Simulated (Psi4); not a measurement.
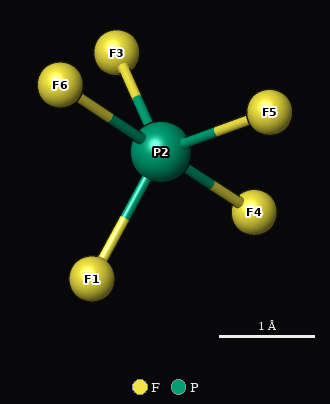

The starting structure (ball-and-stick view, seen at a tilt; atoms are numbered from 1 in the order of the input).

PF₅: geometry relaxation (part 1 of 4)

The run: geometry relaxation of PF₅. Method and program: PBE/def2-SVP, RKS, dispersion D4 (Psi4 1.11).

The run did not end well. The geometry comes from this level: GFN2-xTB, rattled.

### The input (f5p.py)
```python
import psi4

psi4.set_memory('4400 MB')
psi4.set_num_threads(2)
psi4.core.set_output_file('output.dat', False)

molecule = psi4.geometry("""
0 1
F     -0.001828    -1.205237     0.947455
P      0.023888    -0.031096    -0.039396
F     -1.338493     0.569019    -0.664497
F      0.169380    -0.973929    -1.209891
F      1.348346     0.657409    -0.402104
F     -0.110998     1.015146     1.241262
units angstrom
symmetry c1
""")

psi4.set_options({
    'basis': 'def2-SVP',
    'scf_type': 'df',
    'geom_maxiter': 60,
    'max_force_g_convergence': 0.0005,
})

E = psi4.optimize('pbe-d4')
print(f'total energy {E:.8f} hartree = {E * 27.211386:.5f} eV')
molecule.save_xyz_file('final.xyz', False)
```

Hardware: 2 threads of AMD EPYC (Zen 3), 128 GiB of memory available, shared host.

Run as:
```bash
python f5p.py
```

### What the program printed
```
gradient() will perform analytic gradient computation.

   => Loading Basis Set <=

    Name: DEF2-SVP
    Role: ORBITAL
    Keyword: BASIS

   => PBE-D4(BJ,EEQ)ATM: Empirical Dispersion <=

        a1 =       0.385750
        a2 =       4.806885
       alp =      16.000000
        s6 =       1.000000
        s8 =       0.959481
        s9 =       1.000000
        ga =       3.000000
        gc =       2.000000
        wf =       6.000000

         ---------------------------------------------------------
                                   SCF
                              RKS Reference
                        2 Threads,   4196 MiB Core
         ---------------------------------------------------------

  ==> Geometry <==

    Molecular point group: c1
    Full point group: C1

    Geometry (in Angstrom), charge = 0, multiplicity = 1:

       Center              X                  Y                   Z               Mass
    ------------   -----------------  -----------------  -----------------  -----------------
         F           -0.017717459980    -1.207003291173     0.970380489887    18.998403162730
         P            0.007998540020    -0.032862291173    -0.016470510113    30.973761998420
         F           -1.354382459980     0.567252708827    -0.641571510113    18.998403162730
         F            0.153490540020    -0.975695291173    -1.186965510113    18.998403162730
         F            1.332456540020     0.655642708827    -0.379178510113    18.998403162730
         F           -0.126887459980     1.013379708827     1.264187489887    18.998403162730

  Running in c1 symmetry.

  Rotational constants: A =      0.12129  B =      0.10362  C =      0.10074 [cm^-1]
  Rotational constants: A =   3636.19369  B =   3106.33233  C =   3020.11468 [MHz]
  Nuclear repulsion =  404.406499227966265

  Charge       = 0
  Multiplicity = 1
  Electrons    = 60
  Nalpha       = 30
  Nbeta        = 30

  ==> Algorithm <==

  SCF Algorithm Type is DF.
  DIIS enabled.
  MOM disabled.
  Fractional occupation disabled.
  Guess Type is SAD.
  Energy threshold   = 1.00e-08
  Density threshold  = 1.00e-08
  Integral threshold = 1.00e-12

  ==> Primary Basis <==

  Basis Set: DEF2-SVP
    Blend: DEF2-SVP
    Number of shells: 38
    Number of basis functions: 88
    Number of Cartesian functions: 94
    Spherical Harmonics?: true
    Max angular momentum: 2

  ==> DFT Potential <==

   => LibXC <=

    Version 7.1.2

   => Composite Functional: PBE-D4BJEEQATM <=

    PBE GGA Exchange-Correlation Functional

    Deriv               =              1
    GGA                 =           TRUE
    Meta                =          FALSE

    Exchange Hybrid     =          FALSE
    MP2 Hybrid          =          FALSE

   => Exchange Functionals <=

    1.0000     XC_GGA_X_PBE

   => Correlation Functionals <=

    1.0000     XC_GGA_C_PBE

   => LibXC Density Thresholds  <==

    XC_GGA_C_PBE:  1.00E-12
    XC_GGA_X_PBE:  1.00E-15

   => Molecular Quadrature <=

    Radial Scheme          =       TREUTLER
    Pruning Scheme         =           NONE
    Nuclear Scheme         =       TREUTLER

    Blocking Scheme        =         OCTREE
    BS radius alpha        =              1
    Pruning alpha          =              1
    Radial Points          =             75
    Spherical Points       =            302
    Total Points           =         129679
    Total Blocks           =           1061
    Max Points             =            256
    Max Functions          =             85
    Weights Tolerance      =       1.00E-15

   => Loading Basis Set <=

    Name: (DEF2-SVP AUX)
    Role: JKFIT
    Keyword: DF_BASIS_SCF

  ==> Integral Setup <==

  DFHelper Memory: AOs need 0.033 GiB; user supplied 2.821 GiB.
  SCF_SUBTYPE=INCORE selected. In-core MEM_DF algorithm will be used.
  Using in-core AOs.

  ==> MemDFJK: Density-Fitted J/K Matrices <==

    J tasked:                   Yes
    K tasked:                    No
    wK tasked:                   No
    Memory [MiB]:              2889
    Algorithm:                 Core
    Schwarz Cutoff:           1E-12
    Mask sparsity (%):       1.8853
    Fitting Condition:        1E-10

   => Auxiliary Basis Set <=

  Basis Set: (DEF2-SVP AUX)
    Blend: DEF2-UNIVERSAL-JKFIT
    Number of shells: 163
    Number of basis functions: 513
    Number of Cartesian functions: 620
    Spherical Harmonics?: true
    Max angular momentum: 4

  Cached 100.0% of DFT collocation blocks in 0.252 [GiB].

  Minimum eigenvalue in the overlap matrix is 2.6072029239E-02.
  Reciprocal condition number of the overlap matrix is 7.1218793065E-03.
    Using symmetric orthogonalization.

  ==> Pre-Iterations <==

  SCF Guess: Superposition of Atomic Densities via on-the-fly atomic UHF (no occupation information).

   -------------------------
    Irrep   Nso     Nmo
   -------------------------
     A         88      88
   -------------------------
    Total      88      88
   -------------------------

  ==> Iterations <==

                           Total Energy        Delta E     RMS |[F,P]|

   @DF-RKS iter SAD:  -839.68111405472746   -8.39681e+02   0.00000e+00
   @DF-RKS iter   1:  -839.40037681671845    2.80737e-01   8.07914e-03 DIIS/ADIIS
   @DF-RKS iter   2:  -839.08425425131634    3.16123e-01   1.38910e-02 DIIS/ADIIS
   @DF-RKS iter   3:  -839.55682331157027   -4.72569e-01   9.41952e-04 DIIS/ADIIS
   @DF-RKS iter   4:  -839.55860148318925   -1.77817e-03   4.57569e-04 DIIS/ADIIS
   @DF-RKS iter   5:  -839.55909345721352   -4.91974e-04   1.11105e-04 DIIS/ADIIS
   @DF-RKS iter   6:  -839.55912296682584   -2.95096e-05   4.02817e-05 DIIS
   @DF-RKS iter   7:  -839.55912689324509   -3.92642e-06   7.03219e-06 DIIS
   @DF-RKS iter   8:  -839.55912700935778   -1.16113e-07   2.00038e-06 DIIS
   @DF-RKS iter   9:  -839.55912701897796   -9.62018e-09   4.79696e-07 DIIS
   @DF-RKS iter  10:  -839.55912701955810   -5.80144e-10   1.78055e-08 DIIS
   @DF-RKS iter  11:  -839.55912701955901   -9.09495e-13   3.36447e-09 DIIS
  Energy and wave function converged.

  ==> Post-Iterations <==

   Electrons on quadrature grid:
      Ntotal   =   59.9999923673 ; deviation = -7.633e-06

    Orbital Energies [Eh]
    ---------------------

    Doubly Occupied:

       1A    -76.573177     2A    -24.329594     3A    -24.323685
       4A    -24.309410     5A    -24.304390     6A    -24.259072
       7A     -6.555101     8A     -4.779112     9A     -4.778632
      10A     -4.776154    11A     -1.221823    12A     -1.156279
      13A     -1.135418    14A     -1.117648    15A     -1.056389
      16A     -0.637331    17A     -0.549520    18A     -0.541839
      19A     -0.532231    20A     -0.474322    21A     -0.459545
      22A     -0.455189    23A     -0.445429    24A     -0.430847
      25A     -0.405049    26A     -0.386136    27A     -0.381567
      28A     -0.377110    29A     -0.338133    30A     -0.337497

    Virtual:

      31A     -0.025987    32A      0.049245    33A      0.060979
      34A      0.175516    35A      0.216936    36A      0.423422
      37A      0.431921    38A      0.450111    39A      0.471512
      40A      0.481188    41A      0.690035    42A      0.719543
      43A      0.870721    44A      0.961561    45A      0.973219
      46A      1.060183    47A      1.064545    48A      1.068053
      49A      1.072683    50A      1.077609    51A      1.086537
      52A      1.086916    53A      1.131805    54A      1.289060
      55A      1.295934    56A      1.305833    57A      1.312004
      58A      1.402363    59A      1.453644    60A      1.629309
      61A      1.665563    62A      1.787537    63A      1.839890
      64A      2.840970    65A      2.867192    66A      2.872119
      67A      2.885219    68A      2.889486    69A      2.893009
      70A      2.902983    71A      2.911774    72A      2.916491
      73A      2.920649    74A      2.926261    75A      2.930558
      76A      2.933156    77A      2.967963    78A      2.972221
      79A      2.981923    80A      3.079273    81A      3.101358
      82A      3.209822    83A      3.224633    84A      3.234674
      85A      3.311054    86A      3.488447    87A      3.536310
      88A      3.721914

    Final Occupation by Irrep:
              A
    DOCC [    30 ]
    NA   [    30 ]
    NB   [    30 ]

  @DF-RKS Final Energy:  -839.55912701955901

   => Energetics <=

    Nuclear Repulsion Energy =            404.4064992279662647
    One-Electron Energy =               -1971.6308297686432525
    Two-Electron Energy =                 802.8184928691821369
    DFT Exchange-Correlation Energy =     -75.1489697452051644
    Empirical Dispersion Energy =          -0.0043196028591939
    VV10 Nonlocal Energy =                  0.0000000000000000
    Total Energy =                       -839.5591270195590141

Computation Completed

Properties will be evaluated at   0.000000,   0.000000,   0.000000 [a0]

Properties computed using the SCF density matrix

 Multipole Moments:

 ------------------------------------------------------------------------------------
     Multipole            Electronic (a.u.)      Nuclear  (a.u.)        Total (a.u.)
 ------------------------------------------------------------------------------------

 L = 1.  Multiply by 2.5417464519 to convert [e a0] to [Debye]
 Dipole X            :          0.1058572            0.0049424            0.1107996
 Dipole Y            :         -0.2553821           -0.0203060           -0.2756881
 Dipole Z            :         -0.1594844           -0.0101773           -0.1696617
 Magnitude           :                                                    0.3421484

 ------------------------------------------------------------------------------------

	total time  =          5 seconds =       0.08 minutes

         ------------------------------------------------------------
                                   SCF GRAD
         ------------------------------------------------------------

  ==> Geometry <==

    Molecular point group: c1
    Full point group: C1

    Geometry (in Angstrom), charge = 0, multiplicity = 1:

       Center              X                  Y                   Z               Mass
    ------------   -----------------  -----------------  -----------------  -----------------
         F           -0.017717459980    -1.207003291173     0.970380489887    18.998403162730
         P            0.007998540020    -0.032862291173    -0.016470510113    30.973761998420
         F           -1.354382459980     0.567252708827    -0.641571510113    18.998403162730
         F            0.153490540020    -0.975695291173    -1.186965510113    18.998403162730
         F            1.332456540020     0.655642708827    -0.379178510113    18.998403162730
         F           -0.126887459980     1.013379708827     1.264187489887    18.998403162730

  Nuclear repulsion =  404.406499227966265

  ==> Basis Set <==

  Basis Set: DEF2-SVP
    Blend: DEF2-SVP
    Number of shells: 38
    Number of basis functions: 88
    Number of Cartesian functions: 94
    Spherical Harmonics?: true
    Max angular momentum: 2

  ==> DFJKGrad: Density-Fitted SCF Gradients <==

    Gradient:                    1
    J tasked:                  Yes
    K tasked:                   No
    wK tasked:                  No
    Integrals threads:           2
    Memory [MiB]:             3147
    Schwarz Cutoff:          1E-12
    Fitting Condition:       1E-10

   => Auxiliary Basis Set <=

  Basis Set: (DEF2-SVP AUX)
    Blend: DEF2-UNIVERSAL-JKFIT
    Number of shells: 163
    Number of basis functions: 513
    Number of Cartesian functions: 620
    Spherical Harmonics?: true
    Max angular momentum: 4

   => Molecular Quadrature <=

    Radial Scheme          =       TREUTLER
    Pruning Scheme         =           NONE
    Nuclear Scheme         =       TREUTLER

    Blocking Scheme        =         OCTREE
    BS radius alpha        =              1
    Pruning alpha          =              1
    Radial Points          =             75
    Spherical Points       =            302
    Total Points           =         129679
    Total Blocks           =           1061
    Max Points             =            256
    Max Functions          =             85
    Weights Tolerance      =       1.00E-15

  -Total Gradient:
     Atom            X                  Y                   Z
    ------   -----------------  -----------------  -----------------
       1        0.002312109039     0.036364210322    -0.033329252768
       2        0.048660008532    -0.086471924206    -0.053470501921
       3       -0.009648166902     0.003781622048    -0.008856670078
       4       -0.003852431150     0.056832344597     0.069987817087
       5       -0.042927806401    -0.022040638066     0.010261663064
       6        0.004991401936     0.011846753177     0.014913104381

	total time  =          1 seconds =       0.02 minutes

    			-----------------------------------------

    			 OPTKING 3.0: for geometry optimizations

    			        with contributions from

    			-----------------------------------------

	                            ===> Fragment 1 <==

	 Z (Atomic Numbers)          Masses                          Geom
	       9.000000            18.998403         -0.03348115 -2.28090565  1.83375336
	      15.000000            30.973762          0.01511505 -0.06210073 -0.03112475
	       9.000000            18.998403         -2.55941192  1.07195226 -1.21239444
	       9.000000            18.998403          0.29005508 -1.84379688 -2.24303973
	       9.000000            18.998403          2.51797793  1.23898516 -0.71654354
	       9.000000            18.998403         -0.23978255  1.91501011  2.38896813

	 - Coordinate -           - BOHR/RAD -       - ANG/DEG -
	 R(1,2)           =         2.898832           1.533996
	 R(2,3)           =         3.051174           1.614612
	 R(2,4)           =         2.853524           1.510020
	 R(2,5)           =         2.902920           1.536159
	 R(2,6)           =         3.135409           1.659187
	 B(1,2,3)         =         2.116951         121.292344
	 B(1,2,4)         =         1.593172          91.282053
	 B(1,2,5)         =         2.105293         120.624402
	 B(1,2,6)         =         1.555531          89.125358
	 B(3,2,4)         =         1.584064          90.760164
	 B(3,2,5)         =         2.059522         118.001946
	 B(3,2,6)         =         1.566656          89.762790
	 B(4,2,5)         =         1.584549          90.787950
	 L(4,2,6)         =         3.124985         179.048447
	 l(4,2,6)         =         3.141593         180.000000
	 B(5,2,6)         =         1.540508          88.264590
```
